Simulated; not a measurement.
# Ga2Cu: one candidate of a structure search, part 2 of 2

Where does this trial cell of Ga2Cu go when cell and atoms are let free?

DFT PBE, scalar-relativistic, plane waves, PAW. Earlier steps stand in the parts before.

### Step 4. Final relaxation

The end of the coarse run is made exact in the group found at a tolerance of 0.06 Å and reduced to its primitive cell.

input.yaml

```yaml
crystal:
  lattice:
    - [4.4891949316, 0.0, 0.0]
    - [-2.2445974658, 3.8877568533, 0.0]
    - [0.0, 0.0, 2.9559044504]
  atoms:
    - { symbol: Ga, position: [0.3333333333, 0.6666666667, 0.0] }
    - { symbol: Ga, position: [0.6666666667, 0.3333333333, 0.0] }
    - { symbol: Cu, position: [0.0, 0.0, 0.0] }
basis:
  ecutwfc: 420
kpoints:
  mp_grid: { grid: [12, 12, 16] }
hamiltonian:
  xc: pbe
scf:
  occupations: { method: gaussian, width: 0.1 }
output:
  forces: true
  stress: true
  eigenvalues: true
  write_density: true
  write_potential: true
  elf: true
  volumetric_format: npy
relax:
  adjacent_minimum: "off"
  f_tol: 0.01
  max_steps: 80
  cell: { stress_tol: 0.05 }
```

Started as:

```
dft run input.yaml --threads 1 --pin off --max-ram 2560MiB --backend cpu --events-out ev --progress --plain --runs-dir out
```

What it wrote:

```text
Warning: RAYON_NUM_THREADS=1 ignored (pool sized by the plan → 1); use --threads N
Engine: dft, aarch64-unknown-linux-gnu
Pseudopotentials: kind: paw
Pseudopotential: Ga, paw, valence charge 13, recommended cutoff 420 eV (normal), Ga.paw
Pseudopotential: Cu, paw, valence charge 19, recommended cutoff 420 eV (normal), Cu.paw
Functional definition: PBE
  parameter kappa = 0.804
  parameter beta = 0.06672455060314922
  exchange = pbe_x(kappa = kappa, mu = beta*pi^2/3)
  correlation = pbe_c(beta = beta)
Crystal: 3 atoms, lattice volume = 51.589 Å³
Basis set: ecut = 420 eV, 987 PW (Γ), exchange–correlation on 64×64×40 points (8 copies of the dense FFT grid, shifted against one another)
Bands: 27, of which v1, the nominal top of the filled ones, is band 23 counted from 1 (22 counted from 0)
Symmetry: 24 space group operations
Space group: P6/mmm (ITA 191), of the structure as read, at distance tolerance 3.7e-5 Å
k-points: 171 of 2304
Non-local potential: Ga, projectors of the file, l = 0: 2, l = 1: 2, l = 2: 3, l = 3: 1
Non-local potential: Cu, projectors of the file, l = 0: 3, l = 1: 2, l = 2: 3, l = 3: 1
PAW form: soft (Blöchl's): semilocal exchange-correlation on the pseudo side does not see the compensation charge
PAW one-centre angular grid: Ga, 590 points (default); XC on 64 Gauss nodes
PAW one-centre angular grid: Cu, 590 points (default); XC on 64 Gauss nodes
Initial density: superposition of atomic densities (neutral atoms: chi_scale 0, normalization atom), corrected by the library's trained network
Initial wavefunctions: pseudopotential atomic-orbital guess
Functional: x = pbe(κ = 0.804, μ = 0.2195149727645171), c = pbe(β = 0.06672455060314922)
SCF iter   1: F=—  HF=-14190.815533 eV  |F-HF|=—  |Δ(HF+E_count)|=         —  Δρ=1.65e-3  dr2=9.38e-4  ethr=1.77e-3  ⟨swp⟩=5.2  Hψ=16801  notcnv=0
preconditioner: auto → none  [metal: Δε(μ)=0.001 eV  Ē_g=13.727 eV  σ=0.100 eV  W_gap=0.01  n_scr=8 (ndim 8)  ℏωp=31.4 eV  f_vac=0.000  D(μ)=1.37/eV (n_scr^D=8)  sad-step TF]
SCF iter   2: F=—  HF=-14190.815409 eV  |F-HF|=—  |Δ(HF+E_count)|=   1.24e-4  Δρ=8.28e-4  dr2=3.04e-4  ethr=2.08e-6  ⟨swp⟩=2.0  Hψ=9804  notcnv=0
SCF iter   3: F=—  HF=-14190.815382 eV  |F-HF|=—  |Δ(HF+E_count)|=   2.65e-5  Δρ=3.14e-4  dr2=3.08e-5  ethr=6.75e-7  ⟨swp⟩=2.6  Hψ=7831  notcnv=0
SCF iter   4: F=—  HF=-14190.815361 eV  |F-HF|=—  |Δ(HF+E_count)|=   2.08e-5  Δρ=1.06e-4  dr2=2.67e-6  ethr=6.83e-8  ⟨swp⟩=2.0  Hψ=8111  notcnv=0
SCF iter   5: F=—  HF=-14190.815362 eV  |F-HF|=—  |Δ(HF+E_count)|=   3.22e-7  Δρ=1.38e-5  dr2=1.24e-7  ethr=5.94e-9  ⟨swp⟩=2.0  Hψ=7713  notcnv=0
SCF iter   6: F=-14190.815362 eV  HF=-14190.815362 eV  |F-HF|=3.78e-8  |Δ(HF+E_count)|=   7.75e-9  Δρ=6.75e-6  dr2=1.75e-8  ethr=2.22e-10  ⟨swp⟩=9.2  Hψ=31613  notcnv=0
SCF 1 converged in 6 iterations: F = -14190.815362 eV  dr2 = 1.75e-8
relax step   1: F+E_penalty+E_count = -14190.81536161 eV  Δ(F+E_penalty+E_count) = +0.000e0 eV  max|allowed force component| = 1.036e-17 eV/Å  Δτ_max = 0.0000 Å  P = +0.350 GPa  Ω = 51.589 Å³  (6 SCF iters, dr2 threshold 1.00e-7 eV, accepted)
Crystal: 3 atoms, lattice volume = 50.973 Å³
Initial density: handed on by an earlier stage of this run
Initial wavefunctions: those handed on with the density
iter 1 solved again at ethr=7.56e-6 eV; its pass at ethr=3.10e-3 eV (dr2=3.40e-3 eV) is discarded
SCF iter   1: F=—  HF=-14190.825141 eV  |F-HF|=—  |Δ(HF+E_count)|=         —  Δρ=2.70e-3  dr2=3.50e-3  ethr=7.56e-6  ⟨swp⟩=2.0  Hψ=24419  notcnv=0
preconditioner: auto → none  [metal: Δε(μ)=0.022 eV  Ē_g=13.736 eV  σ=0.100 eV  W_gap=0.12  n_scr=8 (ndim 8)  ℏωp=31.6 eV  f_vac=0.000  D(μ)=1.37/eV (n_scr^D=8)]
SCF iter   2: F=—  HF=-14190.824522 eV  |F-HF|=—  |Δ(HF+E_count)|=   6.19e-4  Δρ=5.39e-4  dr2=1.52e-4  ethr=7.56e-6  ⟨swp⟩=2.0  Hψ=5423  notcnv=0
SCF iter   3: F=—  HF=-14190.824469 eV  |F-HF|=—  |Δ(HF+E_count)|=   5.39e-5  Δρ=3.39e-4  dr2=3.67e-5  ethr=3.38e-7  ⟨swp⟩=2.0  Hψ=7561  notcnv=0
SCF iter   4: F=—  HF=-14190.824463 eV  |F-HF|=—  |Δ(HF+E_count)|=   5.76e-6  Δρ=5.96e-5  dr2=5.62e-7  ethr=8.15e-8  ⟨swp⟩=2.0  Hψ=5611  notcnv=0
iter 5 did not close the SCF: its close was put off for the readings that it lacked (scf_convergence_deferred on its scf_iter line)
SCF iter   5: F=-14190.824463 eV  HF=-14190.824463 eV  |F-HF|=1.08e-7  |Δ(HF+E_count)|=   5.14e-7  Δρ=1.74e-5  dr2=6.68e-8  ethr=1.25e-9  ⟨swp⟩=2.0  Hψ=8298  notcnv=0
SCF iter   6: F=-14190.824463 eV  HF=-14190.824463 eV  |F-HF|=9.30e-9  |Δ(HF+E_count)|=   2.80e-8  Δρ=3.69e-6  dr2=4.46e-9  ethr=1.48e-10  ⟨swp⟩=6.1  Hψ=31501  notcnv=0
SCF 2 converged in 6 iterations: F = -14190.824463 eV  dr2 = 4.46e-9
relax step   2: F+E_penalty+E_count = -14190.82446329 eV  Δ(F+E_penalty+E_count) = -9.102e-3 eV  max|allowed force component| = 3.739e-17 eV/Å  Δτ_max = 0.0000 Å  P = +0.676 GPa  Ω = 50.973 Å³  energy of the carried Pulay correction = +2.127e-4 eV  (6 SCF iters, dr2 threshold 3.00e-7 eV, accepted)
Crystal: 3 atoms, lattice volume = 51.467 Å³
iter 1 solved again at ethr=2.21e-5 eV; its pass at ethr=3.10e-3 eV (dr2=9.96e-3 eV) is discarded
SCF iter   1: F=—  HF=-14190.831510 eV  |F-HF|=—  |Δ(HF+E_count)|=         —  Δρ=4.84e-3  dr2=1.05e-2  ethr=2.21e-5  ⟨swp⟩=2.0  Hψ=27438  notcnv=0
preconditioner: auto → none  [metal: Δε(μ)=0.004 eV  Ē_g=13.667 eV  σ=0.100 eV  W_gap=0.02  n_scr=8 (ndim 8)  ℏωp=31.5 eV  f_vac=0.000  D(μ)=1.20/eV (n_scr^D=6)]
SCF iter   2: F=—  HF=-14190.829154 eV  |F-HF|=—  |Δ(HF+E_count)|=   2.36e-3  Δρ=1.34e-3  dr2=8.81e-4  ethr=2.21e-5  ⟨swp⟩=2.0  Hψ=5541  notcnv=0
SCF iter   3: F=—  HF=-14190.828954 eV  |F-HF|=—  |Δ(HF+E_count)|=   1.99e-4  Δρ=6.73e-4  dr2=1.39e-4  ethr=1.96e-6  ⟨swp⟩=2.0  Hψ=6071  notcnv=0
SCF iter   4: F=—  HF=-14190.828927 eV  |F-HF|=—  |Δ(HF+E_count)|=   2.77e-5  Δρ=1.33e-4  dr2=3.01e-6  ethr=3.10e-7  ⟨swp⟩=2.9  Hψ=8484  notcnv=0
SCF iter   5: F=—  HF=-14190.828927 eV  |F-HF|=—  |Δ(HF+E_count)|=   8.05e-7  Δρ=3.15e-5  dr2=4.21e-7  ethr=6.68e-9  ⟨swp⟩=2.0  Hψ=7937  notcnv=0
SCF iter   6: F=-14190.828927 eV  HF=-14190.828927 eV  |F-HF|=3.34e-8  |Δ(HF+E_count)|=   1.50e-7  Δρ=5.31e-6  dr2=1.51e-8  ethr=6.67e-10  ⟨swp⟩=11.5  Hψ=40348  notcnv=0
SCF 3 converged in 6 iterations: F = -14190.828927 eV  dr2 = 1.51e-8
relax step   3: F+E_penalty+E_count = -14190.82892729 eV  Δ(F+E_penalty+E_count) = -4.464e-3 eV  max|allowed force component| = 1.850e-17 eV/Å  Δτ_max = 0.0000 Å  P = -0.697 GPa  Ω = 51.467 Å³  energy of the carried Pulay correction = +1.230e-6 eV  (6 SCF iters, dr2 threshold 3.00e-7 eV, accepted)
Crystal: 3 atoms, lattice volume = 50.937 Å³
Basis set: ecut = 420 eV, 975 PW (Γ), exchange–correlation on 64×64×40 points (8 copies of the dense FFT grid, shifted against one another)
iter 1 solved again at ethr=7.66e-6 eV; its pass at ethr=3.10e-3 eV (dr2=3.45e-3 eV) is discarded
SCF iter   1: F=—  HF=-14190.831360 eV  |F-HF|=—  |Δ(HF+E_count)|=         —  Δρ=2.86e-3  dr2=3.26e-3  ethr=7.66e-6  ⟨swp⟩=2.0  Hψ=24844  notcnv=0
preconditioner: auto → none  [metal: Δε(μ)=0.038 eV  Ē_g=13.697 eV  σ=0.100 eV  W_gap=0.21  n_scr=8 (ndim 8)  ℏωp=31.6 eV  f_vac=0.000  D(μ)=1.17/eV (n_scr^D=6)]
SCF iter   2: F=—  HF=-14190.830853 eV  |F-HF|=—  |Δ(HF+E_count)|=   5.07e-4  Δρ=4.09e-4  dr2=9.19e-5  ethr=7.25e-6  ⟨swp⟩=2.0  Hψ=5571  notcnv=0
SCF iter   3: F=—  HF=-14190.830798 eV  |F-HF|=—  |Δ(HF+E_count)|=   5.50e-5  Δρ=2.74e-4  dr2=3.32e-5  ethr=2.04e-7  ⟨swp⟩=2.3  Hψ=8349  notcnv=0
SCF iter   4: F=—  HF=-14190.830792 eV  |F-HF|=—  |Δ(HF+E_count)|=   5.84e-6  Δρ=5.65e-5  dr2=5.69e-7  ethr=7.37e-8  ⟨swp⟩=2.0  Hψ=7375  notcnv=0
iter 5 did not close the SCF: its close was put off for the readings that it lacked (scf_convergence_deferred on its scf_iter line)
SCF iter   5: F=-14190.830792 eV  HF=-14190.830792 eV  |F-HF|=3.66e-8  |Δ(HF+E_count)|=   6.96e-8  Δρ=2.19e-5  dr2=7.56e-8  ethr=1.26e-9  ⟨swp⟩=2.0  Hψ=8246  notcnv=0
SCF iter   6: F=-14190.830792 eV  HF=-14190.830792 eV  |F-HF|=4.34e-9  |Δ(HF+E_count)|=   5.80e-8  Δρ=6.64e-6  dr2=6.50e-9  ethr=1.68e-10  ⟨swp⟩=7.1  Hψ=34907  notcnv=0
SCF 4 converged in 6 iterations: F = -14190.830792 eV  dr2 = 6.50e-9
relax step   4: F+E_penalty+E_count = -14190.83079186 eV  Δ(F+E_penalty+E_count) = -1.865e-3 eV  max|allowed force component| = 5.551e-17 eV/Å  Δτ_max = 0.0000 Å  P = +0.078 GPa  Ω = 50.937 Å³  energy of the carried Pulay correction = +2.028e-4 eV  (6 SCF iters, dr2 threshold 3.00e-7 eV, accepted)
Crystal: 3 atoms, lattice volume = 51.051 Å³
iter 1 solved again at ethr=3.96e-7 eV; its pass at ethr=3.10e-3 eV (dr2=1.78e-4 eV) is discarded
SCF iter   1: F=—  HF=-14190.830913 eV  |F-HF|=—  |Δ(HF+E_count)|=         —  Δρ=5.48e-4  dr2=1.52e-4  ethr=3.96e-7  ⟨swp⟩=3.5  Hψ=25790  notcnv=0
preconditioner: auto → none  [metal: Δε(μ)=0.006 eV  Ē_g=13.703 eV  σ=0.100 eV  W_gap=0.04  n_scr=8 (ndim 8)  ℏωp=31.6 eV  f_vac=0.000  D(μ)=1.11/eV (n_scr^D=6)]
SCF iter   2: F=—  HF=-14190.830887 eV  |F-HF|=—  |Δ(HF+E_count)|=   2.63e-5  Δρ=1.19e-4  dr2=8.15e-6  ethr=3.38e-7  ⟨swp⟩=2.0  Hψ=5358  notcnv=0
SCF iter   3: F=—  HF=-14190.830880 eV  |F-HF|=—  |Δ(HF+E_count)|=   6.46e-6  Δρ=7.38e-5  dr2=1.67e-6  ethr=1.81e-8  ⟨swp⟩=2.0  Hψ=6394  notcnv=0
iter 4 did not close the SCF: its close was put off for the readings that it lacked (scf_convergence_deferred on its scf_iter line)
SCF iter   4: F=-14190.830880 eV  HF=-14190.830880 eV  |F-HF|=7.53e-9  |Δ(HF+E_count)|=   3.19e-7  Δρ=1.26e-5  dr2=2.92e-8  ethr=3.71e-9  ⟨swp⟩=2.0  Hψ=6090  notcnv=0
iter 5 did not close the SCF: its close was put off for the readings that it lacked (scf_convergence_deferred on its scf_iter line)
SCF iter   5: F=-14190.830880 eV  HF=-14190.830880 eV  |F-HF|=7.35e-9  |Δ(HF+E_count)|=   1.74e-8  Δρ=2.31e-6  dr2=1.83e-9  ethr=6.50e-11  ⟨swp⟩=2.0  Hψ=8369  notcnv=0
SCF iter   6: F=-14190.830880 eV  HF=-14190.830880 eV  |F-HF|=5.46e-11  |Δ(HF+E_count)|=   2.60e-9  Δρ=9.38e-7  dr2=1.85e-10  ethr=4.06e-12  ⟨swp⟩=5.9  Hψ=31164  notcnv=0
SCF 5 converged in 6 iterations: F = -14190.830880 eV  dr2 = 1.85e-10
relax step   5: F+E_penalty+E_count = -14190.83087991 eV  Δ(F+E_penalty+E_count) = -8.806e-5 eV  max|allowed force component| = 2.776e-17 eV/Å  Δτ_max = 0.0000 Å  P = -0.011 GPa  Ω = 51.051 Å³  energy of the carried Pulay correction = +1.630e-4 eV  (6 SCF iters, dr2 threshold 1.16e-7 eV, accepted)
Initial wavefunctions: pseudopotential atomic-orbital guess (no wavefunctions were taken with the density)
iter 1 solved again at ethr=1.09e-8 eV; its pass at ethr=3.10e-3 eV (dr2=4.90e-6 eV) is discarded
SCF iter   1: F=—  HF=-14190.830065 eV  |F-HF|=—  |Δ(HF+E_count)|=         —  Δρ=5.48e-4  dr2=3.32e-6  ethr=1.09e-8  ⟨swp⟩=3.1  Hψ=30904  notcnv=0
preconditioner: auto → none  [metal: Δε(μ)=0.006 eV  Ē_g=13.701 eV  σ=0.100 eV  W_gap=0.03  n_scr=8 (ndim 8)  ℏωp=31.6 eV  f_vac=0.000  D(μ)=1.12/eV (n_scr^D=6)]
SCF iter   2: F=—  HF=-14190.830497 eV  |F-HF|=—  |Δ(HF+E_count)|=   4.32e-4  Δρ=2.74e-4  dr2=9.03e-7  ethr=7.38e-9  ⟨swp⟩=1.0  Hψ=4617  notcnv=0
SCF iter   3: F=—  HF=-14190.830641 eV  |F-HF|=—  |Δ(HF+E_count)|=   1.44e-4  Δρ=2.79e-5  dr2=1.48e-7  ethr=2.01e-9  ⟨swp⟩=2.0  Hψ=7571  notcnv=0
SCF iter   4: F=—  HF=-14190.830642 eV  |F-HF|=—  |Δ(HF+E_count)|=   4.31e-7  Δρ=2.87e-6  dr2=1.08e-9  ethr=3.29e-10  ⟨swp⟩=2.0  Hψ=7762  notcnv=0
SCF iter   5: F=—  HF=-14190.830642 eV  |F-HF|=—  |Δ(HF+E_count)|=   9.36e-9  Δρ=5.93e-7  dr2=4.41e-11  ethr=2.40e-12  ⟨swp⟩=2.0  Hψ=8108  notcnv=0
SCF iter   6: F=-14190.830642 eV  HF=-14190.830642 eV  |F-HF|=2.00e-11  |Δ(HF+E_count)|=  3.49e-10  Δρ=2.09e-7  dr2=1.16e-11  ethr=1.00e-12  ⟨swp⟩=5.7  Hψ=21808  notcnv=0
SCF 6 converged in 6 iterations: F = -14190.830642 eV  dr2 = 1.16e-11
relax step   6: F+E_penalty+E_count = -14190.83064175 eV  Δ(F+E_penalty+E_count) = +2.382e-4 eV  max|allowed force component| = 4.626e-17 eV/Å  Δτ_max = 0.0000 Å  P = -0.014 GPa  Ω = 51.051 Å³  stress off target by 2.74e-2 GPa  SCF on the basis re-selected at this cell (its energy is not comparable with the rows above)  (6 SCF iters)
basis re-selected at this cell: Δ(F+E_penalty+E_count) = +2.382e-4 eV, ΔP = -0.003 GPa vs the last step (what re-selecting the basis moved, of the pressure what is left beyond the Pulay correction that the steps carried, after the strain that the cell walked since its last selection, with what the two solves' SCF thresholds leave and, on support functions, any second-order correction that the steps lacked; it is no measure of the basis error at this ecutwfc). This SCF's stress stands 2.74e-2 GPa from its target on what of the cell is left free (relax.cell.stress_tol is 5.00e-2 GPa) and its largest allowed force component is 4.63e-17 eV/Å (relax.f_tol is 1.00e-2 eV/Å): within both
SCF converged after 6 iterations
Free energy (F): -14190.830642 eV
Harris-Foulkes:  -14190.830642 eV  (|F-HF|=2.00e-11)
Internal energy: -14190.825057 eV  (E = F + TS)
E sigma→0 (E₀):  -14190.827849 eV
Entropy (-TS):   -0.005585 eV (-1.862 meV/atom)
Fermi energy:    10.815112 eV
--- Per-component energies (eV) ---
  E_band       = -513.617957
  E_kinetic    = 529.930393
  E_local      = -8495.660252  (includes V_loc(G=0)·N_el)
  E_nonlocal   = 1238.370689
  E_hartree    = 3857.997874
  E_xc         = -227.382888
  E_vxc        = -230.758039  (∫ρ·V_xc dr)
  E_paw        = -5638.563355  (= ΣΔE_a)
  E_vpaw       = -1271.496542  (= ΣTr[D̂ρ^β])
  E_aug_tail   = 0.000063  (compensation charges beyond the density's cutoff)
  E_ewald      = -5455.517581
  E_smearing   = -0.005585  (= −TS)
  E_closure    = -0.000000  (closes the sum)
  Σ components = -14190.830642   (vs F -14190.830642, Δ=0.00e0)
--- Forces (eV/Å), atoms counted from 1 ---
  atom   1  Ga     0.00000000     0.00000000     0.00000000
  atom   2  Ga     0.00000000    -0.00000000     0.00000000
  atom   3  Cu    -0.00000000    -0.00000000     0.00000000
  max |Σ_I F_I| component: 1.85e-17 eV/Å
--- Stress (GPa, compression-positive) ---
       -0.027369       0.000000       0.000000
        0.000000      -0.027369       0.000000
        0.000000       0.000000       0.013460
  P = ⅓ Tr σ = -0.0138 GPa (-0.138 kbar)
--- Band table (eV; the first three rows and the last of 171) ---
  k-point 0: bands = ["-101.7520", "-59.1937", "-59.1937", "-59.0016", "-4.2821", "-4.0650", "-4.0403", "-4.0403", "-3.9596", "-3.9596", "-3.9380", "-3.9380", "-3.8334", "-3.8334", "0.1387", "6.9906", "6.9906", "7.5966", "8.4690", "8.4690", "8.8547", "11.2162", "11.2162", "11.4259", "11.4259", "12.7498", "17.9353"]
  k-point 1: bands = ["-101.7520", "-59.1937", "-59.1937", "-59.0021", "-4.2731", "-4.0524", "-4.0399", "-4.0399", "-3.9653", "-3.9653", "-3.9373", "-3.9373", "-3.8371", "-3.8371", "0.2094", "7.0134", "7.0134", "7.6307", "8.4380", "8.4380", "8.9194", "11.2629", "11.2629", "11.5137", "11.5137", "12.7972", "16.9699"]
  k-point 2: bands = ["-101.7519", "-59.1936", "-59.1936", "-59.0037", "-4.2476", "-4.0393", "-4.0393", "-4.0165", "-3.9811", "-3.9811", "-3.9353", "-3.9353", "-3.8477", "-3.8477", "0.4212", "7.0775", "7.0775", "7.7257", "8.3558", "8.3558", "9.1147", "11.4045", "11.4045", "11.7657", "11.7657", "12.9420", "15.2290"]
  k-point 170: bands = ["-101.7511", "-59.1926", "-59.1926", "-59.0160", "-4.2016", "-4.1555", "-4.0664", "-4.0664", "-4.0343", "-4.0343", "-3.9043", "-3.7770", "-3.7770", "-3.7092", "6.1941", "6.1941", "7.3044", "7.4123", "7.4123", "8.2079", "8.2079", "10.0074", "10.0454", "10.0454", "11.6906", "17.6012", "17.6012"]
--- Relaxed structure (5 steps of the walk, 5 accepted, 1 SCFs on fresh bases) ---
  F+E_penalty+E_count = -14190.83064175 eV   max|allowed force component| = 4.626e-17 eV/Å   (the final SCF, on the basis selected at the relaxed cell)
  cell:  # Å, volume = 51.0510 Å³
    - [4.549807411764646, 1.6451063507549743e-34, 0.0]
    - [-2.274903705882323, 3.9402488009149095, 0.0]
    - [0.0, 0.0, 2.8476574034395266]
  atoms:
    - { symbol: Ga, position: [0.3333333333333333, 0.6666666666666666, 0.0] }
    - { symbol: Ga, position: [0.6666666666666665, 0.3333333333333333, 0.0] }
    - { symbol: Cu, position: [8.634629358828996e-35, 1.0595699047713145e-34, 0.0] }
```

Run time: 89 s. Hardware: 1 thread of Arm Neoverse V1, shared host; peak memory 0.49 GiB.

The steps of the relaxation:

| step | energy from step 1 (eV/cell) | largest force component (eV/Å) | pressure (GPa) | volume (Å³) |
| --- | --- | --- | --- | --- |
| 1 | 0.0000 | 0.0000 | 0.35 | 51.59 |
| 2 | -0.0091 | 0.0000 | 0.68 | 50.97 |
| 3 | -0.0136 | 0.0000 | -0.70 | 51.47 |
| 4 | -0.0154 | 0.0000 | 0.08 | 50.94 |
| 5 | -0.0155 | 0.0000 | -0.01 | 51.05 |
| 6 | -0.0153 | 0.0000 | -0.01 | 51.05 |

Step 1 is the start. Step 6 repeats the geometry before it on a plane-wave basis chosen anew for that cell, so its energy need not be comparable with the rows above.

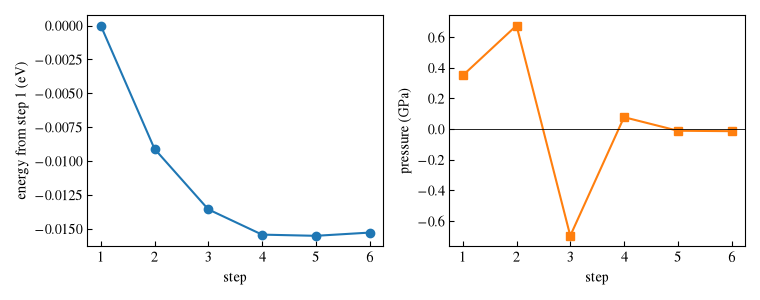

Energy and pressure along the relaxation.

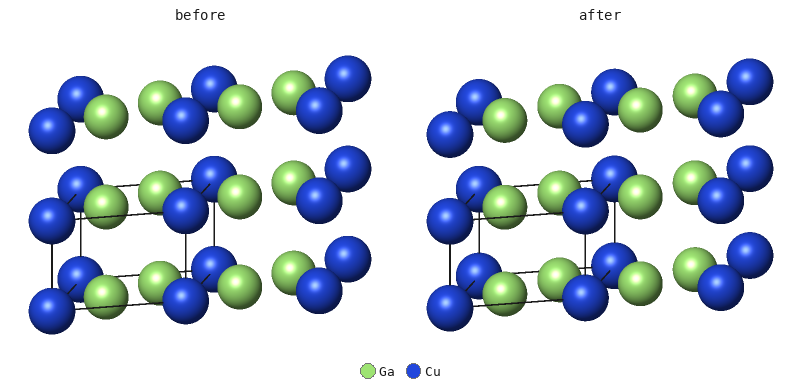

Before and after, at one scale.

|  | before | after | change |
| --- | --- | --- | --- |
| a (Å) | 4.489 | 4.550 | +1.4 % |
| b (Å) | 4.489 | 4.550 | +1.4 % |
| c (Å) | 2.956 | 2.848 | -3.7 % |
| volume (Å³/atom) | 17.20 | 17.02 | -1.0 % |
| shortest distance (Å) | 2.592 | 2.627 | +1.4 % |
| space group (0.01 Å) | P6/mmm | P6/mmm | same |

Forces and stress were held to the start's 24 operations: a distortion of lower symmetry was not tested.

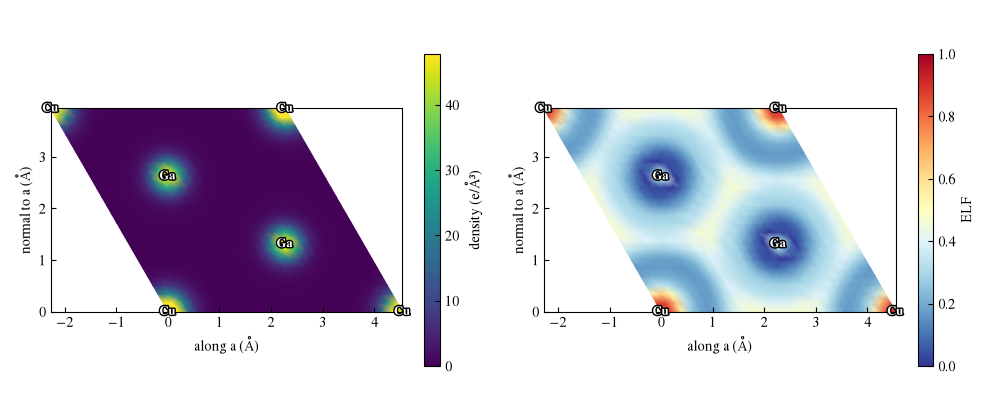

Density (left) and ELF (right) in a lattice plane of the grid's cell (edges 4.55 and 4.55 Å, at 0.000 of the third edge), which holds Ga and Cu. Only atoms in the plane are labelled; the density scale stops at 47.78 e/Å³. Both are smooth fields of the valence electrons: close to the nuclei they are not physical.

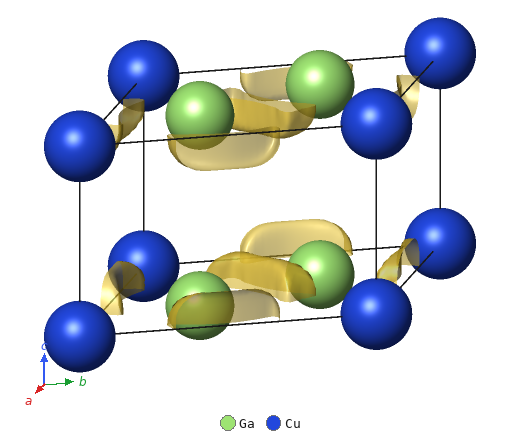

Surface of ELF = 0.41, drawn in one cell.

Maxima of ELF outside the ion cores: 0.47 between the atoms, 1.4 Å from Ga.

### Step 5. What came out

This closing draws on all 2 parts. Changes of volume or cell count from the first structure of part 1.

| quantity | value |
| --- | --- |
| symmetry at the end (tolerance 0.05 Å) | space group P6/mmm (No. 191) |
| conventional cell | a = 4.550 Å, b = 4.550 Å, c = 2.848 Å, α = 90.00°, β = 90.00°, γ = 120.00° |
| volume | 17.02 Å³/atom |
| energy over the elements | +0.13 eV/atom |
| gap on the mesh | none (metal) |

What this shows: The space group P6/mmm (No. 191) is kept, and the volume per atom grows by 2.0 % from the first guess. The formation energy is positive, so the separate elements lie lower. No finished test with a distortion of lower symmetry is shown, so the end may be a saddle point.
